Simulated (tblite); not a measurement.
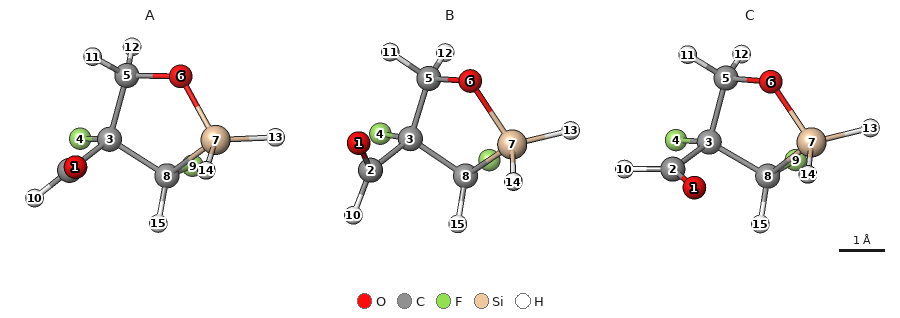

3 geometries from one relaxation of C₄H₆F₂O₂Si, in shuffled order. Style: ball-and-stick. Shown face on.

Computed with tblite 0.8.0, GFN2-xTB geometry optimisation, gas phase. 

Put them in the order of the run, from the start to the converged end.

B, A, C. They are steps 0, 35, 96, at +20.2 kcal/mol, +3.03 kcal/mol relative to the last. O1 moves most after the best rigid fit: 1.28 Å. Largest moves by element: O 1.28 Å, H 1.22 Å, F 0.18 Å, Si 0.13 Å, C 0.12 Å. Near-neighbour distances that change, for instance: O6–Si7 1.732 → 1.641 Å, C3–C5 1.476 → 1.547 Å, Si7–C8 1.867 → 1.930 Å, O1–C2 1.238 → 1.199 Å. Among the angles between lasting bonds that change: C3–C2–H10 123.9° → 114.3°, C5–O6–Si7 106.4° → 115.7°, Si7–C8–H15 112.3° → 120.2°. Among other motions, torsion angles change about C2–C3 by about 80°. After 96 geometry steps the energy has fallen by 20.2 kcal/mol.

Time and hardware: the GFN2-xTB geometry optimisation behind this (15 atoms in its input) needed 1.1 s of wall time on one thread of Arm Neoverse N1, with a peak memory of 0.18 GiB. The host was shared with other jobs, which can slow a run.
